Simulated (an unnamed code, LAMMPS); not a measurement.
# Amorphous TiO2 at 3.05 g/cm^3 (84 atoms): geometry optimisation, part 3 of 4

Wanted: the relaxed structure of amorphous TiO2 at 3.05 g/cm^3 (84 atoms) and its electronic structure.

unnamed code; Kohn-Sham DFT, PBE, PAW (set soft_2), plane waves.

The cell: 28 Ti and 56 O. The quench rate of 50 K/ps is many orders above laboratory rates. The starting topology of bonds comes from the classical model. Only the Γ point is sampled in the main run, in a cell whose shortest periodic width is 11 Å.

So far. Step 4 (Relaxation): The relaxation changed the energy by -51.7 meV/atom, and atoms moved by 0.37 Å r.m.s., 1.1 Å at most.

## (6) Single point at the relaxed geometry

The electronic structure is read at the final geometry, in a run of its own.

File input.yaml:

```yaml
crystal:
  lattice:
    - [10.6745, 0.0, 0.0]
    - [0.0, 10.6745, 0.0]
    - [0.0, 0.0, 10.6745]
  atoms:
    - { symbol: Ti, position: [0.20605, 0.86597, 0.90796] }
    - { symbol: Ti, position: [0.15022, 0.67084, 0.67206] }
    - { symbol: Ti, position: [0.04657, 0.0096, 0.17593] }
    - { symbol: Ti, position: [0.86832, 0.14928, 0.51081] }
    - { symbol: Ti, position: [0.61315, 0.51326, 0.8664] }
    - { symbol: Ti, position: [0.01504, 0.62125, 0.22698] }
    - { symbol: Ti, position: [0.14602, 0.06188, 0.6489] }
    - { symbol: Ti, position: [0.0432, 0.32708, 0.82799] }
    - { symbol: Ti, position: [0.57953, 0.10766, 0.84526] }
    - { symbol: Ti, position: [0.99338, 0.84898, 0.46786] }
    - { symbol: Ti, position: [0.406, 0.21072, 0.10234] }
    - { symbol: Ti, position: [0.64089, 0.40859, 0.54264] }
    - { symbol: Ti, position: [0.47062, 0.04517, 0.55228] }
    - { symbol: Ti, position: [0.8491, 0.73077, 0.94862] }
    - { symbol: Ti, position: [0.45292, 0.75396, 0.5016] }
    - { symbol: Ti, position: [0.62553, 0.45714, 0.1981] }
    - { symbol: Ti, position: [0.84983, 0.52874, 0.69249] }
    - { symbol: Ti, position: [0.30281, 0.46513, 0.96101] }
    - { symbol: Ti, position: [0.07735, 0.31289, 0.32145] }
    - { symbol: Ti, position: [0.76432, 0.91033, 0.69482] }
    - { symbol: Ti, position: [0.32026, 0.47696, 0.48101] }
    - { symbol: Ti, position: [0.34692, 0.65896, 0.20334] }
    - { symbol: Ti, position: [0.4886, 0.81464, 0.77838] }
    - { symbol: Ti, position: [0.66217, 0.21223, 0.33333] }
    - { symbol: Ti, position: [0.79104, 0.2911, 0.02779] }
    - { symbol: Ti, position: [0.74207, 0.9125, 0.16266] }
    - { symbol: Ti, position: [0.45178, 0.96907, 0.26039] }
    - { symbol: Ti, position: [0.76096, 0.67696, 0.39311] }
    - { symbol: O, position: [0.96146, 0.68477, 0.07281] }
    - { symbol: O, position: [0.66577, 0.44036, 0.72186] }
    - { symbol: O, position: [0.1756, 0.65947, 0.24287] }
    - { symbol: O, position: [0.01282, 0.45063, 0.24045] }
    - { symbol: O, position: [0.30341, 0.06613, 0.58126] }
    - { symbol: O, position: [0.62187, 0.94086, 0.82942] }
    - { symbol: O, position: [0.97904, 0.27047, 0.45499] }
    - { symbol: O, position: [0.74755, 0.8271, 0.30535] }
    - { symbol: O, position: [0.94592, 0.68875, 0.37818] }
    - { symbol: O, position: [0.55567, 0.89241, 0.61633] }
    - { symbol: O, position: [0.41604, 0.904, 0.42288] }
    - { symbol: O, position: [0.46792, 0.42166, 0.54739] }
    - { symbol: O, position: [0.77619, 0.52955, 0.53] }
    - { symbol: O, position: [0.04441, 0.91332, 0.31462] }
    - { symbol: O, position: [0.14651, 0.96161, 0.78292] }
    - { symbol: O, position: [0.23134, 0.36722, 0.38317] }
    - { symbol: O, position: [0.40925, 0.81497, 0.19138] }
    - { symbol: O, position: [0.86504, 0.84698, 0.82213] }
    - { symbol: O, position: [0.71698, 0.25471, 0.52126] }
    - { symbol: O, position: [0.34321, 0.0815, 0.20002] }
    - { symbol: O, position: [0.52718, 0.11568, 0.40116] }
    - { symbol: O, position: [0.22125, 0.5279, 0.60701] }
    - { symbol: O, position: [0.6004, 0.01066, 0.18171] }
    - { symbol: O, position: [0.83459, 0.82893, 0.55341] }
    - { symbol: O, position: [0.52872, 0.13975, 0.68445] }
    - { symbol: O, position: [0.37583, 0.87704, 0.88771] }
    - { symbol: O, position: [0.11362, 0.20491, 0.73206] }
    - { symbol: O, position: [0.45169, 0.14294, 0.95138] }
    - { symbol: O, position: [0.4878, 0.54523, 0.19292] }
    - { symbol: O, position: [0.9527, 0.29608, 0.97109] }
    - { symbol: O, position: [0.74279, 0.57432, 0.25951] }
    - { symbol: O, position: [0.77144, 0.26826, 0.19376] }
    - { symbol: O, position: [0.36309, 0.62925, 0.40187] }
    - { symbol: O, position: [0.08211, 0.17294, 0.22262] }
    - { symbol: O, position: [0.01148, 0.02625, 0.53992] }
    - { symbol: O, position: [0.12932, 0.79804, 0.55397] }
    - { symbol: O, position: [0.98611, 0.62511, 0.67253] }
    - { symbol: O, position: [0.5669, 0.67626, 0.83482] }
    - { symbol: O, position: [0.92365, 0.38094, 0.71941] }
    - { symbol: O, position: [0.16545, 0.71528, 0.83689] }
    - { symbol: O, position: [0.37922, 0.73708, 0.65792] }
    - { symbol: O, position: [0.62831, 0.38685, 0.36291] }
    - { symbol: O, position: [0.80019, 0.59108, 0.85516] }
    - { symbol: O, position: [0.14145, 0.93269, 0.05327] }
    - { symbol: O, position: [0.16314, 0.44147, 0.86236] }
    - { symbol: O, position: [0.60306, 0.68696, 0.47043] }
    - { symbol: O, position: [0.71066, 0.19064, 0.91882] }
    - { symbol: O, position: [0.68743, 0.43968, 0.02185] }
    - { symbol: O, position: [0.53629, 0.2777, 0.18473] }
    - { symbol: O, position: [0.29449, 0.33762, 0.07339] }
    - { symbol: O, position: [0.30562, 0.61407, 0.04059] }
    - { symbol: O, position: [0.72245, 0.79108, 0.04225] }
    - { symbol: O, position: [0.8843, 0.99878, 0.12024] }
    - { symbol: O, position: [0.45706, 0.4475, 0.88674] }
    - { symbol: O, position: [0.80407, 0.06541, 0.66563] }
    - { symbol: O, position: [0.79489, 0.09387, 0.37259] }
kpoints:
  mp_grid: { grid: [1, 1, 1] }
hamiltonian:
  xc: pbe
scf:
  occupations: { method: fermi_dirac, width: 0.025 }
output:
  forces: true
  stress: true
  populations: true
  dos:
    method: { smearing: { sigma: 0.08 } }
    de: 0.05
    projected: { site_lists: { O: [O], Ti: [Ti] } }
  eigenvalues: true
  write_density: true
  write_potential: true
  volumetric_format: npy
```

On the command line:

```sh
> dft run input.yaml --threads 4 --pin off --max-ram 8192MiB --backend cpu --events-out ev --progress --plain --runs-dir out
```

Numbers of over 12 decimals in the logs are rounded to 6 here.

Log:

```text
[...]
Crystal: 84 atoms, lattice volume = 1216.305 Å³
Basis set: ecut = 420 eV, 23847 PW (Γ), exchange–correlation on 144×144×144 points (8 copies of the dense FFT grid, shifted against one another)
Bands: 420, of which v1, the nominal top of the filled ones, is band 336 counted from 1 (335 counted from 0)
Symmetry: 1 space group operations
[...]
k-points: 1
[...]
SCF iter   1: F=—  HF=-101875.796148 eV  |F-HF|=—  |Δ(HF+E_count)|=         —  Δρ=4.21e-3  dr2=1.93e-1  ethr=1.77e-3  ⟨swp⟩=5.0  Hψ=1558  notcnv=0  defer=36
[...]
SCF iter  12: F=-101875.790980 eV  HF=-101875.790980 eV  |F-HF|=6.50e-9  |Δ(HF+E_count)|=   9.77e-8  Δρ=2.23e-6  dr2=7.83e-8  ethr=1.49e-11  ⟨swp⟩=15.0  Hψ=2862  notcnv=0
SCF 1 converged in 12 iterations: F = -101875.790980 eV  dr2 = 7.83e-8
[...]
SCF converged after 12 iterations
Free energy (F): -101875.790980 eV
[...]
Internal energy: -101875.790980 eV  (E = F + TS)
E sigma→0 (E₀):  -101875.790980 eV
Fermi energy:    5.644733 eV
[...]
--- Forces (eV/Å), atoms counted from 1 ---
  atom   1  Ti    -0.00091933    -0.00575558     0.00065552
  atom   2  Ti     0.00508745    -0.00263695    -0.00744006
  atom   3  Ti     0.00161679     0.00335800    -0.00553055
  atom   4  Ti    -0.00256248    -0.00154805    -0.00555830
  atom   5  Ti     0.00151660    -0.01302173    -0.00065164
  atom   6  Ti    -0.00928155    -0.00758901     0.00411610
  atom   7  Ti     0.00398446    -0.00073856    -0.01283326
  atom   8  Ti     0.00231518    -0.00029467     0.00042040
  atom   9  Ti    -0.00171431    -0.00000754    -0.00768505
  atom  10  Ti     0.00822918     0.00023934     0.00860933
  atom  11  Ti     0.00603670    -0.00685491     0.00471315
  atom  12  Ti     0.00283623     0.00118294    -0.00153084
  atom  13  Ti     0.00120351    -0.00595742     0.00726913
  atom  14  Ti     0.00125249    -0.00250625     0.00564265
[...]
atom  83  O     -0.01131780    -0.00068149     0.00374111
  atom  84  O     -0.00220784     0.00326029     0.00007413
  max |Σ_I F_I| component: 7.92e-5 eV/Å
--- Stress (GPa, compression-positive) ---
       -0.419553      -0.526546       0.214094
       -0.526546       0.194354      -0.746016
        0.214094      -0.746016      -0.982924
  P = ⅓ Tr σ = -0.4027 GPa (-4.027 kbar)
--- Band table (eV) ---
[...]
--- Löwdin populations: 84 sites ---
  site symbol       q [e]
     0     Ti     10.6528
     1     Ti     10.6534
     2     Ti     10.6464
[...]
83      O      6.5568
  spilling = 0.003514 (of n_electrons = 672.000000)
```

Run time: 18 s. Hardware: 4 threads of AMD EPYC 7B13 (Zen 3), shared host; peak memory 1.7 GiB.

The run gave:

```
free energy                                      : -101875.7910 eV
free energy per atom                             : -1212.8070 eV/atom
SCF cycles                                       : 12
pressure                                         : -0.4027 GPa
r.m.s. force component                           : 0.00464 eV/Å
longest force                                    : 0.02012 eV/Å
Fermi energy                                     : 5.645 eV
gap (highest filled to lowest empty level) : 2.92 eV
spilling of the projection                       : 0.003514
```

Löwdin charges by element and coordination (they lack the spilled electrons, 0.028 e an atom on average):

```csv
element,coordination,atoms,mean charge (e),spread,least,most
O,all,56,-0.627,0.0435,-0.744,-0.557
O,2,39,-0.607,0.0282,-0.676,-0.557
O,3,16,-0.670,0.0326,-0.709,-0.599
O,4,1,-0.744,0,-0.744,-0.744
Ti,all,28,1.34,0.0166,1.31,1.37
Ti,4,13,1.34,0.0129,1.31,1.37
Ti,5,12,1.33,0.019,1.31,1.37
Ti,6,3,1.34,0.0158,1.32,1.36
```

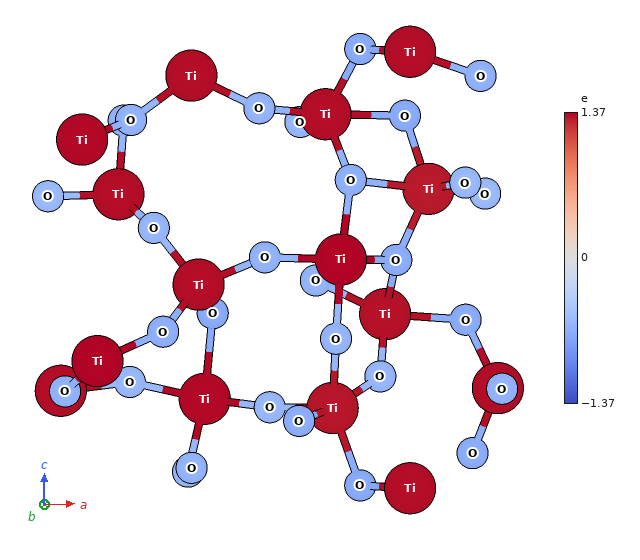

Atoms coloured by Löwdin charge. Drawn is a slice 5 Å thick, seen along the normal of the ac plane. Bonds to atoms that aren't drawn are left out.

Density of states as counts of states in windows of 1 eV (from the Fermi level), total and the larger projections:

```csv
from (eV),to (eV),total,O p,Ti d,O s
-18,-17,91.9,0.2,6.5,78.4
-17,-16,8.4,0.0,0.6,7.4
-16,-7,0.0,0.0,0.0,0.0
-7,-6,0.1,0.1,0.0,0.0
-6,-5,30.7,21.4,7.6,0.1
-5,-4,116.4,82.8,28.6,0.3
-4,-3,71.7,57.5,12.0,0.5
-3,-2,84.2,74.2,8.1,0.6
-2,-1,32.8,30.8,1.6,0.1
-1,1,0.0,0.0,0.0,0.0
1,2,32.5,2.3,29.2,0.3
2,3,77.0,10.4,62.4,1.6
```

Between -26 and -18 eV lie 12 more states.

The stored curve holds about 448 of the 672 electrons; the rest, give or take the few that broadening carries across the Fermi level, lie in deeper levels below its range.

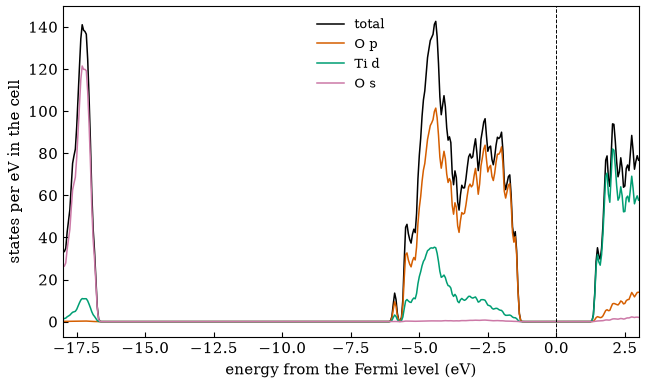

Total and projected density of states, with the broadening of the input.

The levels nearest the highest filled one (over half full), pooled over k-points and spins:

```csv
level less the highest filled one (eV),occupation
-0.216,2
-0.186,2
-0.132,2
-0.0505,2
-0.0357,2
0,2
2.92,0
2.93,0
3.00,0
3.08,0
3.15,0
3.18,0
```

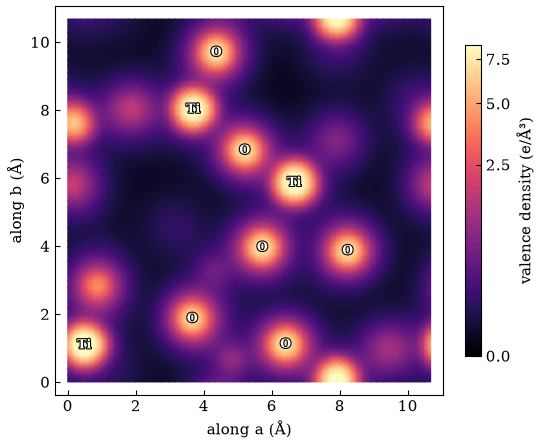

Valence density in the ab plane at fractional z = 0.185, with atoms of Ti and O within 0.2 Å of it. It is the smooth field of the valence electrons, not physical close to the nuclei. The map starts off the cell's origin, so that atoms lie inside it. The colour scale is stretched toward low values.

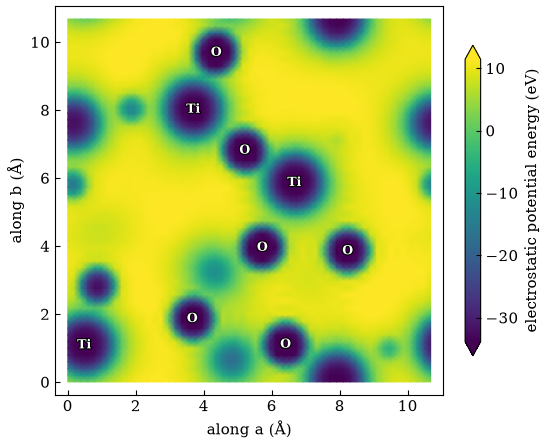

Electrostatic potential energy in the ab plane at fractional z = 0.185, with atoms of Ti and O within 0.2 Å of it. With pseudopotentials it is smooth inside the atoms' cores, unlike the true potential. The map starts off the cell's origin, so that atoms lie inside it.

Mean Löwdin charges: O -0.63, Ti +1.34 e (they miss 0.35 % of the electrons, so they add up to more than the cell's charge). The largest share in the top eV of filled states is O p (93 % of the projected weight), and in the lowest eV of empty states Ti d (89 % of the projected weight).

The surroundings of Ti24, which has 6 bonded neighbours where the commonest count for Ti is 4, nearest first, numbered as they follow in the input and with coordinates relative to it.

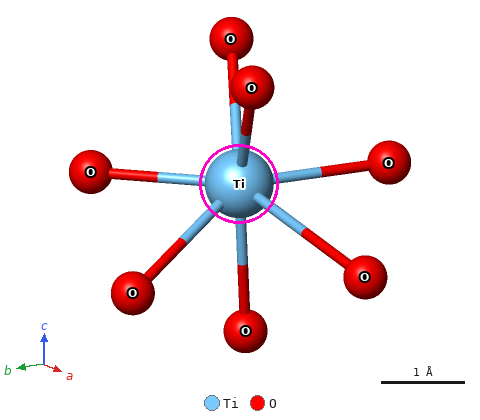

The atoms of the table, within 2.8 Å (arrows a, b, c point along x, y, z); some may hide others; the central atom is ringed.

```csv
atom,x,y,z,distance (Å),bonds,Löwdin charge (e)
Ti24,0.00,0.00,0.00,0.00,6,1.36
O49,-1.44,-1.03,0.72,1.91,3,-0.66
O70,-0.36,1.86,0.32,1.92,3,-0.60
O84,1.42,-1.26,0.42,1.94,2,-0.56
O60,1.17,0.60,-1.49,1.98,3,-0.63
O47,0.59,0.45,2.01,2.14,3,-0.61
O77,-1.34,0.70,-1.59,2.19,3,-0.67
O51,-0.66,-2.15,-1.62,2.77,2,-0.65
```

The column of bonds counts only the pairs O-Ti within 2.64 Å; other neighbours, such as metal atoms beside each other in a compound, aren't counted, and periodic images can show an atom twice.

## (7) K-mesh 2×2×2

A denser mesh tests the sampling of the Brillouin zone.

Changes to input.yaml since step 6:

```diff
@@ -8,3 +8,3 @@
 kpoints:
-  mp_grid: { grid: [1, 1, 1] }
+  mp_grid: { grid: [2, 2, 2] }
 hamiltonian:
@@ -22,4 +22 @@
   eigenvalues: true
-  write_density: true
-  write_potential: true
-  volumetric_format: npy
```

Log:

```text
[...]
Crystal: 84 atoms, lattice volume = 1216.305 Å³
Basis set: ecut = 420 eV, 23847 PW (Γ), exchange–correlation on 144×144×144 points (8 copies of the dense FFT grid, shifted against one another)
Bands: 420, of which v1, the nominal top of the filled ones, is band 336 counted from 1 (335 counted from 0)
Symmetry: 1 space group operations
[...]
k-points: 8
[...]
SCF iter   1: F=—  HF=-101875.816976 eV  |F-HF|=—  |Δ(HF+E_count)|=         —  Δρ=4.17e-3  dr2=1.88e-1  ethr=1.77e-3  ⟨swp⟩=5.0  Hψ=12396  notcnv=0  defer=303
[...]
SCF iter  11: F=—  HF=-101875.811821 eV  |F-HF|=—  |Δ(HF+E_count)|=   1.19e-7  Δρ=3.55e-6  dr2=1.92e-7  ethr=1.32e-10  ⟨swp⟩=2.0  Hψ=4173  notcnv=0  defer=609
SCF iter  12: F=-101875.811821 eV  HF=-101875.811821 eV  |F-HF|=9.24e-9  |Δ(HF+E_count)|=   9.50e-8  Δρ=2.18e-6  dr2=7.48e-8  ethr=1.49e-11  ⟨swp⟩=10.9  Hψ=13689  notcnv=0
SCF 1 converged in 12 iterations: F = -101875.811821 eV  dr2 = 7.48e-8
[...]
SCF converged after 12 iterations
Free energy (F): -101875.811821 eV
[...]
Internal energy: -101875.811821 eV  (E = F + TS)
E sigma→0 (E₀):  -101875.811821 eV
Fermi energy:    5.638971 eV
[...]
Σ components = -101875.811821   (vs F -101875.811821, Δ=0.00e0)
--- Forces (eV/Å), atoms counted from 1 ---
  atom   1  Ti    -0.01051465     0.00447080     0.01598238
  atom   2  Ti    -0.00099482    -0.00698643    -0.00835927
  atom   3  Ti    -0.01514546     0.01123936    -0.01311547
  atom   4  Ti    -0.01577946     0.00238903     0.00483679
[...]
atom  84  O     -0.00575448    -0.00252304    -0.00531304
  max |Σ_I F_I| component: 7.40e-5 eV/Å
--- Stress (GPa, compression-positive) ---
       -0.431348      -0.521268       0.215424
       -0.521268       0.188462      -0.749262
        0.215424      -0.749262      -1.005940
  P = ⅓ Tr σ = -0.4163 GPa (-4.163 kbar)
--- Band table (eV; the first three rows and the last of 8) ---
[...]
--- Löwdin populations: 84 sites ---
  site symbol       q [e]
     0     Ti     10.6528
     1     Ti     10.6535
     2     Ti     10.6464
[...]
83      O      6.5569
  spilling = 0.003508 (of n_electrons = 672.000000)
```

Run time: 2.6 min. Hardware: 4 threads; peak memory 6.5 GiB; 10 min of CPU time.

The program notes that it cut back its work space to fit the memory limit.

Geometry and reference: those of the single point at the relaxed geometry.

Forces differ from those of the single point at the relaxed geometry by 11 meV/Å r.m.s.; the energy by -0.25 meV/atom and the gap by -0.041 eV. It took 2.6 min and 12 cycles; the reference's time can't be set against it, since the two runs asked for unlike analyses.

(Continued in part 4 of 4.)

[Logs are printed without paths, hosts, clocks, repeated set-up lines and the standing remarks that a program may print on its own settings, such as how far it seeks lower states.]

[Hosts, paths, dates, database ids (printed as entryN), source tags and the programs' standing remarks are cut or masked in the printed files.]
